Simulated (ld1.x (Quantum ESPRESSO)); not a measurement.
# A PAW potential for Mn, from input to tests

Task: generate the file, and judge it by its errors in other configurations, its logarithmic derivatives, its ghosts and its cutoff.

Method: ld1.x (Quantum ESPRESSO) 7.5, LDA (PW92), scalar-relativistic.

**1. Settings**

The settings as typed:

- element: manganese (Mn, Z = 25)
- type: PAW
- frozen core: [Ne]
- valence charge: 15
- reference configuration: 3s2 3p6 3d5 4s1.5 4p0.5
- partial waves: 3s (bound): rcut 1.55, rcutus 1.65 bohr; 4s (bound): rcut 1.55, rcutus 1.65 bohr; 3p (bound): rcut 1.25, rcutus 1.45 bohr; 4p (bound): rcut 1.25, rcutus 1.45 bohr; 3d (bound): rcut 1.45, rcutus 1.55 bohr; 3d channel at 0.1 Ry: rcut 1.45, rcutus 1.55 bohr
- local potential: all-electron potential smoothed inside 1.40 bohr (lloc = -1)
- core correction: Bessel-smoothed model core inside 1.35 bohr
- augmentation charge: BESSEL, radius 0.90 bohr

An earlier all-electron run gives the scale for the radii.

All-electron outer shells of the reference configuration (LDA (PW92), scalar-relativistic, ld1.x):

| shell | level (eV) | outermost node (bohr) | outermost maximum (bohr) |
| --- | --- | --- | --- |
| 2s | -743.00 | 0.08 | 0.23 |
| 2p | -630.57 | – | 0.19 |
| 3s | -86.25 | 0.34 | 0.74 |
| 3p | -55.33 | 0.31 | 0.75 |
| 3d | -7.82 | – | 0.75 |
| 4s | -5.81 | 1.05 | 2.47 |
| 4p | -1.89 | 1.16 | 3.34 |

**2. Generating the potential**

Mn.in reads:

```
 &input
   title='Mn', zed=25., rel=1, dft='PW', iswitch=3,
   config='[Ar] 3d5 4s1.5 4p0.5',
   nld=3, rlderiv=1.80, eminld=-8.0, emaxld=5.0, deld=0.04
 /
 &inputp
   pseudotype=3, lpaw=.true., tm=.true., lloc=-1, rcloc=1.40,
   nlcc=.true., new_core_ps=.true., rcore=1.35,
   which_augfun='BESSEL', rmatch_augfun=0.90,
   file_pseudopw='Mn.UPF', file_wfcaegen='ae.wfc', file_wfcncgen='nc.wfc', file_beta='beta', file_chi='chi', file_wfcusgen='us.wfc'
 /
6
3S  1  0   2.00   0.00  1.55  1.65  0.0
4S  2  0   1.50   0.00  1.55  1.65  0.0
3P  2  1   6.00   0.00  1.25  1.45  0.0
4P  3  1   0.50   0.00  1.25  1.45  0.0
3D  3  2   5.00   0.00  1.45  1.55  0.0
3D  3  2   0.00   0.10  1.45  1.55  0.0
 &test
   configts(1)='3s2 3p6 3d5 4s1.5 4p0.5'
 /
```

On the command line:

```bash
$ ld1.x < Mn.in > Mn.out
```

Output in Mn.out (without the banner and most projector matrices):

```text
     Program LD1 v.7.5
     --------------------------- All-electron run ----------------------------

     Mn
     scalar relativistic calculation

     atomic number is 25.00
     dft =PW   lsd =0 sic =0 latt =0  beta=0.20 tr2=1.0E-14
     Exchange-correlation= PW
                           (   1   4   0   0   0   0   0)
     mesh =1187 r(mesh) = 100.09544 a.u. xmin = -7.00 dx = 0.01250
     1 Ry =  13.60569312 eV, c = 137.03599908

     n l     nl                  e(Ry)          e(Ha)          e(eV)
     1 0     1S 1( 2.00)      -471.5266      -235.7633     -6415.4467
     2 0     2S 1( 2.00)       -54.6097       -27.3048      -743.0024
     2 1     2P 1( 6.00)       -46.3459       -23.1729      -630.5675
     3 0     3S 1( 2.00)        -6.3390        -3.1695       -86.2471
     3 1     3P 1( 6.00)        -4.0667        -2.0334       -55.3306
     3 2     3D 1( 5.00)        -0.5746        -0.2873        -7.8181
     4 0     4S 1( 1.50)        -0.4271        -0.2136        -5.8116
     4 1     4P 1( 0.50)        -0.1389        -0.0694        -1.8894

     final scf error:  8.9E-15 reached in  29 iterations

     Etot =   -2312.140996 Ry,   -1156.070498 Ha,  -31458.280849 eV

     Ekin =    2336.514369 Ry,    1168.257184 Ha,   31789.897480 eV
     Encl =   -5522.556866 Ry,   -2761.278433 Ha,  -75138.213972 eV
     Eh   =     973.294994 Ry,     486.647497 Ha,   13242.353000 eV
     Exc  =     -99.393492 Ry,     -49.696746 Ha,   -1352.317356 eV

     normalization and overlap integrals

     s(1S/1S) =  1.000000  <r> =   0.0610  <r2> =    0.0050  r(max) =   0.0400
     s(2S/2S) =  1.000000  <r> =   0.2801  <r2> =    0.0927  r(max) =   0.2331
     s(2P/2P) =  1.000000  <r> =   0.2474  <r2> =    0.0753  r(max) =   0.1885
     s(3S/3S) =  1.000000  <r> =   0.8533  <r2> =    0.8414  r(max) =   0.7361
     s(3P/3P) =  1.000000  <r> =   0.9054  <r2> =    0.9683  r(max) =   0.7547
     s(3D/3D) =  1.000000  <r> =   1.2133  <r2> =    1.9827  r(max) =   0.7547
     s(4S/4S) =  1.000000  <r> =   3.0287  <r2> =   10.6504  r(max) =   2.4747
     s(4P/4P) =  1.000000  <r> =   4.3149  <r2> =   22.1969  r(max) =   3.3405

     ------------------------ End of All-electron run ------------------------

     --------------------- Generating PAW atomic setup --------------------

      Generating local potential from pseudized AE potential:
      Matching radius rcloc =   1.4000

      Local pseudo, rcloc= 1.393 Estimated cut-off energy=    12.72 Ry

      Computing core charge for nlcc:

       r > 1.36 : true rho core
      Core charge pseudized with two Bessel functions
      Integrated core pseudo-charge :   0.00
      Wfc-us  3S rcutus= 1.659  Estimated cut-off energy=    20.40 Ry
      Wfc-us  4S rcutus= 1.659  Estimated cut-off energy=    42.22 Ry
      Wfc-us  3P rcutus= 1.464  Estimated cut-off energy=    39.17 Ry
      Wfc-us  4P rcutus= 1.464  Estimated cut-off energy=    72.96 Ry
      Wfc-us  3D rcutus= 1.539  Estimated cut-off energy=    48.79 Ry
      Wfc-us  3D rcutus= 1.539  Estimated cut-off energy=    55.03 Ry

     Required augmentation: BESSEL   radius:    0.900000
     Suggested rho cutoff for augmentation: 119.79 Ry

     Estimated PAW energy = -281.314398 Ryd

     The PAW screened D coefficients
     0.31784     2.94612     0.00000     0.00000     0.00000     0.00000
     2.94612     1.71140     0.00000     0.00000     0.00000     0.00000
     0.00000     0.00000    -2.32668    -0.12234     0.00000     0.00000
     0.00000     0.00000    -0.12234    -0.18082     0.00000     0.00000
     0.00000     0.00000     0.00000     0.00000    -1.37208    -0.77905
     0.00000     0.00000     0.00000     0.00000    -0.77905    -0.43360

     The PAW descreened D coefficients (US)
     3.43660    -1.57689     0.00000     0.00000     0.00000     0.00000
    -1.57689    -2.40314     0.00000     0.00000     0.00000     0.00000
     0.00000     0.00000     2.65371    -0.79895     0.00000     0.00000
     0.00000     0.00000    -0.79895    -0.79099     0.00000     0.00000
     0.00000     0.00000     0.00000     0.00000     5.15786     3.38293
     0.00000     0.00000     0.00000     0.00000     3.38293     2.21842

     ------------------- End of pseudopotential generation -------------------

     [... the all-electron block is printed once more ...]


     Computing logarithmic derivative in   1.79929
     Computing logarithmic derivative in   1.79929
     Computing the partial wave expansion
     R is outside the sphere for l=    0 j= 0.00
     R is outside the sphere for l=    0 j= 0.00
     R is outside the sphere for l=    1 j= 0.00
     R is outside the sphere for l=    1 j= 0.00
     R is outside the sphere for l=    2 j= 0.00
     R is outside the sphere for l=    2 j= 0.00

     ---------------------- Testing the pseudopotential ----------------------

     Mn
     scalar relativistic calculation

     atomic number is 25.00   valence charge is 15.00
     dft = SLA  PW   NOGX NOGC   lsd =0 sic =0 latt =0  beta=0.20 tr2=1.0E-14
     mesh =1187 r(mesh) = 100.09544 xmin = -7.00 dx = 0.01250

     n l     nl             e AE (Ry)        e PS (Ry)    De AE-PS (Ry)
     1 0     3S   1( 2.00)       -6.33905       -6.33901       -0.00004
     2 1     3P   1( 6.00)       -4.06673       -4.06669       -0.00004
     3 2     3D   1( 5.00)       -0.57462       -0.57459       -0.00003
     2 0     4S   1( 1.50)       -0.42715       -0.42715        0.00000
     3 1     4P   1( 0.50)       -0.13887       -0.13886       -0.00000

     eps = 3.2E-16  iter =  6

     Etot =   -2312.140996 Ry,   -1156.070498 Ha,  -31458.280849 eV
     Etotps =  -281.314323 Ry,    -140.657162 Ha,   -3827.476354 eV

     Ekin =     238.580668 Ry,     119.290334 Ha,    3246.055353 eV
     Encl =    -594.774693 Ry,    -297.387347 Ha,   -8092.321957 eV
     Ehrt =     174.273292 Ry,      87.136646 Ha,    2371.108934 eV
     Ecxc =     -99.393590 Ry,     -49.696795 Ha,   -1352.318684 eV
     (Ecc =      -0.000483 Ry,      -0.000242 Ha,      -0.006572 eV)

     ---------------------- End of pseudopotential test ----------------------
```

Wall time 1.8 s (1 thread of Neoverse-V2, shared host). This counts the later configuration tests of the new file too.

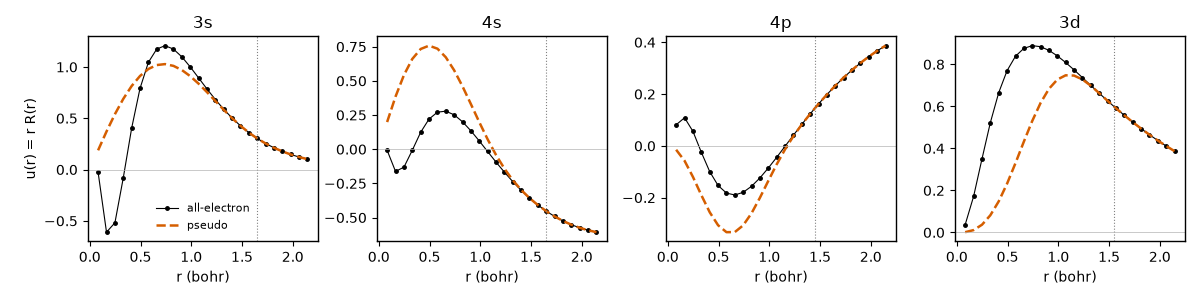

Bound waves of the atom and their pseudo partners (3s, 4s, 4p, 3d), with the matching radii dotted. The curves join 26 sampled radii, too few to resolve the innermost nodes.

**3. Configuration tests**

Mn.test.in reads:

```
 &input
   title='Mn', zed=25., rel=1, dft='PW', iswitch=2,
   config='[Ar] 3d5 4s1.5 4p0.5'
 /
 &test
   file_pseudo='Mn.UPF', nconf=10,
   configts(1)='3s2 3p6 3d5 4s1.5 4p0.5',
   configts(2)='3s2 3p6 3d5 4s2 4p0',
   configts(3)='3s2 3p6 3d5 4s1 4p0',
   configts(4)='3s2 3p6 3d5 4s0 4p0',
   configts(5)='3s2 3p6 3d4 4s0 4p0',
   configts(6)='3s2 3p6 3d5 4s1.5 4p0',
   configts(7)='3s2 3p5 3d5 4s2 4p0',
   configts(8)='3s1 3p6 3d5 4s2 4p0',
   configts(9)='3s2 3p6 3d5 4s1.5 4p0.5', lsdts(9)=1,
   configts(10)='3s2 3p6 3d5 4s2 4p0', lsdts(10)=1
 /
```

On the command line:

```bash
$ ld1.x < Mn.test.in > Mn.test.out
```

Mn.test.out, the pseudopotential blocks:

```text
     ---------------------- Testing the pseudopotential ----------------------

     Mn
     scalar relativistic calculation

     atomic number is 25.00   valence charge is 15.00
     dft =SLA  PW   NOGX NOGC   lsd =0 sic =0 latt =0  beta=0.20 tr2=1.0E-14
     mesh =1187 r(mesh) = 100.09544 xmin = -7.00 dx = 0.01250

     n l     nl             e AE (Ry)        e PS (Ry)    De AE-PS (Ry)
     1 0     3S   1( 2.00)       -6.33905       -6.33901       -0.00004
     2 1     3P   1( 6.00)       -4.06673       -4.06669       -0.00004
     3 2     3D   1( 5.00)       -0.57462       -0.57459       -0.00003
     2 0     4S   1( 1.50)       -0.42715       -0.42715        0.00000
     3 1     4P   1( 0.50)       -0.13887       -0.13886       -0.00000

     eps = 3.1E-16  iter =  6

     Etot =   -2312.140996 Ry,   -1156.070498 Ha,  -31458.280849 eV
     Etotps =  -281.314323 Ry,    -140.657162 Ha,   -3827.476354 eV

     Ekin =     238.580668 Ry,     119.290334 Ha,    3246.055353 eV
     Encl =    -594.774693 Ry,    -297.387347 Ha,   -8092.321957 eV
     Ehrt =     174.273292 Ry,      87.136646 Ha,    2371.108934 eV
     Ecxc =     -99.393590 Ry,     -49.696795 Ha,   -1352.318684 eV
     (Ecc =      -0.000483 Ry,      -0.000242 Ha,      -0.006572 eV)

     ---------------------- End of pseudopotential test ----------------------

     ---------------------- Testing the pseudopotential ----------------------

     Mn
     [...]
     n l     nl             e AE (Ry)        e PS (Ry)    De AE-PS (Ry)
     1 0     3S   1( 2.00)       -6.27732       -6.27725       -0.00006
     2 1     3P   1( 6.00)       -4.00492       -4.00486       -0.00006
     3 2     3D   1( 5.00)       -0.51516       -0.51510       -0.00006
     2 0     4S   1( 2.00)       -0.38828       -0.38829        0.00001
     3 1     4P   1( 0.00)       -0.10807       -0.10806       -0.00000

     eps = 3.2E-15  iter = 11

     Etot =   -2312.282994 Ry,   -1156.141497 Ha,  -31460.212834 eV
     Etotps =  -281.456337 Ry,    -140.728169 Ha,   -3829.408549 eV
     dEtot_ae =      -0.141998 Ry
     dEtot_ps =      -0.142014 Ry,   Delta E=       0.000015 Ry

     [...]
     ---------------------- End of pseudopotential test ----------------------

     ---------------------- Testing the pseudopotential ----------------------

     Mn
     [...]
     n l     nl             e AE (Ry)        e PS (Ry)    De AE-PS (Ry)
     1 0     3S   1( 2.00)       -6.88757       -6.88766        0.00009
     2 1     3P   1( 6.00)       -4.61578       -4.61584        0.00006
     3 2     3D   1( 5.00)       -1.11826       -1.11832        0.00005
     2 0     4S   1( 1.00)       -0.89400       -0.89397       -0.00003
     3 1     4P   1( 0.00)       -0.54310       -0.54307       -0.00003

     eps = 2.5E-15  iter = 10

     Etot =   -2311.647476 Ry,   -1155.823738 Ha,  -31451.566162 eV
     Etotps =  -280.820771 Ry,    -140.410385 Ha,   -3820.761232 eV
     dEtot_ae =       0.493520 Ry
     dEtot_ps =       0.493552 Ry,   Delta E=      -0.000032 Ry

     [...]
     ---------------------- End of pseudopotential test ----------------------

     ---------------------- Testing the pseudopotential ----------------------

     Mn
     [...]
     n l     nl             e AE (Ry)        e PS (Ry)    De AE-PS (Ry)
     1 0     3S   1( 2.00)       -7.59333       -7.59355        0.00022
     2 1     3P   1( 6.00)       -5.32158       -5.32175        0.00016
     3 2     3D   1( 5.00)       -1.80966       -1.80978        0.00012
     2 0     4S   1( 0.00)       -1.43895       -1.43887       -0.00008
     3 1     4P   1( 0.00)       -1.02183       -1.02173       -0.00010

     eps = 5.8E-15  iter = 10

     Etot =   -2310.481058 Ry,   -1155.240529 Ha,  -31435.696246 eV
     Etotps =  -279.654308 Ry,    -139.827154 Ha,   -3804.890690 eV
     dEtot_ae =       1.659938 Ry
     dEtot_ps =       1.660016 Ry,   Delta E=      -0.000078 Ry

     [...]
     ---------------------- End of pseudopotential test ----------------------

     ---------------------- Testing the pseudopotential ----------------------

     Mn
     [...]
     n l     nl             e AE (Ry)        e PS (Ry)    De AE-PS (Ry)
     1 0     3S   1( 2.00)       -8.92342       -8.92300       -0.00042
     2 1     3P   1( 6.00)       -6.63290       -6.63248       -0.00042
     3 2     3D   1( 4.00)       -3.04968       -3.04920       -0.00047
     2 0     4S   1( 0.00)       -2.21712       -2.21670       -0.00042
     3 1     4P   1( 0.00)       -1.71334       -1.71470        0.00137

     eps = 7.9E-15  iter =  9

     Etot =   -2308.069150 Ry,   -1154.034575 Ha,  -31402.880565 eV
     Etotps =  -277.242421 Ry,    -138.621210 Ha,   -3772.075300 eV
     dEtot_ae =       4.071846 Ry
     dEtot_ps =       4.071902 Ry,   Delta E=      -0.000057 Ry

     [...]
     ---------------------- End of pseudopotential test ----------------------

     ---------------------- Testing the pseudopotential ----------------------

     Mn
     [...]
     n l     nl             e AE (Ry)        e PS (Ry)    De AE-PS (Ry)
     1 0     3S   1( 2.00)       -6.56860       -6.56860        0.00001
     2 1     3P   1( 6.00)       -4.29655       -4.29655       -0.00000
     3 2     3D   1( 5.00)       -0.80366       -0.80366       -0.00000
     2 0     4S   1( 1.50)       -0.63280       -0.63279       -0.00001
     3 1     4P   1( 0.00)       -0.31523       -0.31522       -0.00001

     eps = 5.6E-15  iter = 11

     Etot =   -2312.028554 Ry,   -1156.014277 Ha,  -31456.750992 eV
     Etotps =  -281.201875 Ry,    -140.600937 Ha,   -3825.946411 eV
     dEtot_ae =       0.112442 Ry
     dEtot_ps =       0.112449 Ry,   Delta E=      -0.000006 Ry

     [...]
     ---------------------- End of pseudopotential test ----------------------

     ---------------------- Testing the pseudopotential ----------------------

     Mn
     [...]
     n l     nl             e AE (Ry)        e PS (Ry)    De AE-PS (Ry)
     1 0     3S   1( 2.00)       -7.42829       -7.42953        0.00124
     2 1     3P   1( 5.00)       -5.13918       -5.14046        0.00129
     3 2     3D   1( 5.00)       -1.56833       -1.56855        0.00022
     2 0     4S   1( 2.00)       -1.02279       -1.02291        0.00012
     3 1     4P   1( 0.00)       -0.63037       -0.63097        0.00059

     eps = 4.9E-15  iter = 17

     Etot =   -2307.733462 Ry,   -1153.866731 Ha,  -31398.313297 eV
     Etotps =  -276.905008 Ry,    -138.452504 Ha,   -3767.484560 eV
     dEtot_ae =       4.407534 Ry
     dEtot_ps =       4.409316 Ry,   Delta E=      -0.001782 Ry

     [...]
     ---------------------- End of pseudopotential test ----------------------

     ---------------------- Testing the pseudopotential ----------------------

     Mn
     [...]
     n l     nl             e AE (Ry)        e PS (Ry)    De AE-PS (Ry)
     1 0     3S   1( 1.00)       -7.44828       -7.44967        0.00138
     2 1     3P   1( 6.00)       -5.15747       -5.15892        0.00145
     3 2     3D   1( 5.00)       -1.58483       -1.58514        0.00031
     2 0     4S   1( 2.00)       -1.02344       -1.02360        0.00017
     3 1     4P   1( 0.00)       -0.63051       -0.63128        0.00077

     eps = 1.1E-15  iter = 14

     Etot =   -2305.443419 Ry,   -1152.721710 Ha,  -31367.155676 eV
     Etotps =  -274.615100 Ry,    -137.307550 Ha,   -3736.328775 eV
     dEtot_ae =       6.697577 Ry
     dEtot_ps =       6.699223 Ry,   Delta E=      -0.001647 Ry

     [...]
     ---------------------- End of pseudopotential test ----------------------

     ---------------------- Testing the pseudopotential ----------------------

     Mn
     [...]
     n l     nl             e AE (Ry)        e PS (Ry)    De AE-PS (Ry)
     1 0     3S   1( 1.00)       -6.43705       -6.43697       -0.00009
     2 1     3P   1( 3.00)       -4.16316       -4.16303       -0.00013
     3 2     3D   1( 5.00)       -0.66482       -0.66472       -0.00010
     2 0     4S   1( 1.00)       -0.46581       -0.46579       -0.00002
     3 1     4P   1( 0.50)       -0.16122       -0.16119       -0.00003
     1 0     3S   2( 1.00)       -6.06979       -6.06997        0.00017
     2 1     3P   2( 3.00)       -3.80379       -3.80385        0.00006
     3 2     3D   2( 0.00)       -0.34245       -0.34240       -0.00005
     2 0     4S   2( 0.50)       -0.34048       -0.34054        0.00006
     3 1     4P   2( 0.00)       -0.09237       -0.09241        0.00004

     eps = 2.8E-15  iter = 20

     Etot =   -2312.568667 Ry,   -1156.284334 Ha,  -31464.099612 eV
     Etotps =  -281.741913 Ry,    -140.870956 Ha,   -3833.294006 eV
     dEtot_ae =      -0.427671 Ry
     dEtot_ps =      -0.427590 Ry,   Delta E=      -0.000082 Ry

     [...]
     ---------------------- End of pseudopotential test ----------------------

     ---------------------- Testing the pseudopotential ----------------------

     Mn
     [...]
     n l     nl             e AE (Ry)        e PS (Ry)    De AE-PS (Ry)
     1 0     3S   1( 1.00)       -6.38306       -6.38291       -0.00014
     2 1     3P   1( 3.00)       -4.10915       -4.10895       -0.00020
     3 2     3D   1( 5.00)       -0.61095       -0.61082       -0.00013
     2 0     4S   1( 1.00)       -0.41835       -0.41830       -0.00005
     3 1     4P   1( 0.00)       -0.12182       -0.12177       -0.00005
     1 0     3S   2( 1.00)       -6.02023       -6.02036        0.00013
     2 1     3P   2( 3.00)       -3.75518       -3.75519        0.00001
     3 2     3D   2( 0.00)       -0.30475       -0.30465       -0.00010
     2 0     4S   2( 1.00)       -0.34166       -0.34168        0.00002
     3 1     4P   2( 0.00)       -0.09220       -0.09223        0.00003

     eps = 3.0E-15  iter = 21

     Etot =   -2312.668648 Ry,   -1156.334324 Ha,  -31465.459924 eV
     Etotps =  -281.841934 Ry,    -140.920967 Ha,   -3834.654869 eV
     dEtot_ae =      -0.527652 Ry
     dEtot_ps =      -0.527611 Ry,   Delta E=      -0.000041 Ry

     [...]
     ---------------------- End of pseudopotential test ----------------------
```

Energies count from the reference configuration 3s2 3p6 3d5 4s1.5 4p0.5; the error is all-electron less pseudo. Spin-polarised rows fill open shells by Hund's rule and count from the unpolarised reference.

| valence configuration | charge | ΔE all-electron (eV) | error AE − PS (meV) |
| --- | --- | --- | --- |
| 3s2 3p6 3d5 4s2 4p0 | 0 | -1.932 | +0.2 |
| 3s2 3p6 3d5 4s1 4p0 | +1 | 6.715 | -0.4 |
| 3s2 3p6 3d5 4s0 4p0 | +2 | 22.585 | -1.1 |
| 3s2 3p6 3d4 4s0 4p0 | +3 | 55.400 | -0.8 |
| 3s2 3p6 3d5 4s1.5 4p0 | +0.5 | 1.530 | -0.1 |
| 3s2 3p5 3d5 4s2 4p0 | +1 | 59.968 | -24 |
| 3s1 3p6 3d5 4s2 4p0 | +1 | 91.125 | -22 |
| 3s2 3p6 3d5 4s1.5 4p0.5 (spin-polarised) | 0 | -5.819 | -1.1 |
| 3s2 3p6 3d5 4s2 4p0 (spin-polarised) | 0 | -7.179 | -0.6 |

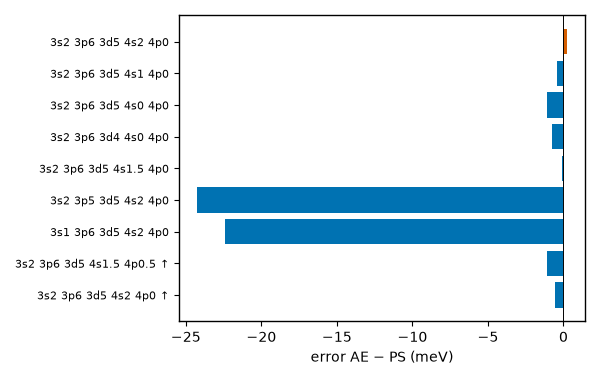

Error of the potential in each test configuration; ↑ marks spin-polarised tests.

**4. Does it scatter like the atom?**

Taken from the files of the generation run. The phase is arctan(r·u′/u) with u = r·R, unwrapped, with energies in Ry. A pole is an energy at which the radial function vanishes at the test radius. The pseudo phase is shifted by a multiple of π to meet the all-electron one at the reference energy. Levels narrower than the energy grid can be missing from the poles. Left out: s, where the overlap operator is not positive , so their phases aren't trusted. The last column is the largest difference on the grid between −1 and +1 Ry.

```tsv
channel	radius (bohr)	reference (Ry)	poles AE	poles PS	window around the reference with phases within 0.05 rad (Ry)	largest difference near zero (rad)
p	1.80	-0.14	-3.71	-3.71	below 2.4	0.002
d	1.80	-0.57	0.17	0.17	the whole range	0.000
```

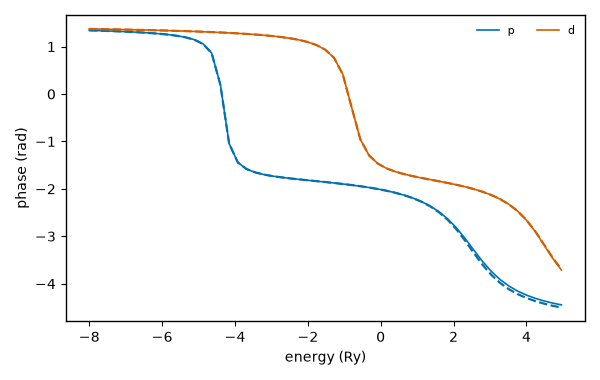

Phases by channel: all-electron solid, pseudo dashed.

**5. Cutoff and ghost test in a Bessel basis**

This step uses the generator's waves and projectors in a separate script. Basis: spherical Bessel functions vanishing at 20 bohr, q² up to the cutoff; potential fixed at the reference.

No cutoffs are read. The overlap operator is not positive in s (lowest eigenvalue -0.022), so the test is not defined there. The ghost test is not conclusive.

**6. Results**

```
                                                quantity                             value
                                                 cutoffs                    not determined
                                            bound ghosts                    not determined
         largest test error (AE − PS), unpolarised tests  -24 meV, for 3s2 3p5 3d5 4s2 4p0
largest phase difference near zero energy, channels read                         0.002 rad
         lowest eigenvalue of the overlap (Bessel basis)                        -0.022 (s)
```

In words: The overlap operator is not positive definite in s, so a plane-wave run would break down once the basis is large enough. The worst unpolarised test, 3s2 3p5 3d5 4s2 4p0, is off by 24 meV on 60.0 eV; by total energies transferability rates as good. No cutoffs are read. Ghosts could not be judged. Near zero energy the phases of the channels with partial waves that could be evaluated agree within 0.002 rad. All of this concerns the isolated atom, not yet a solid.
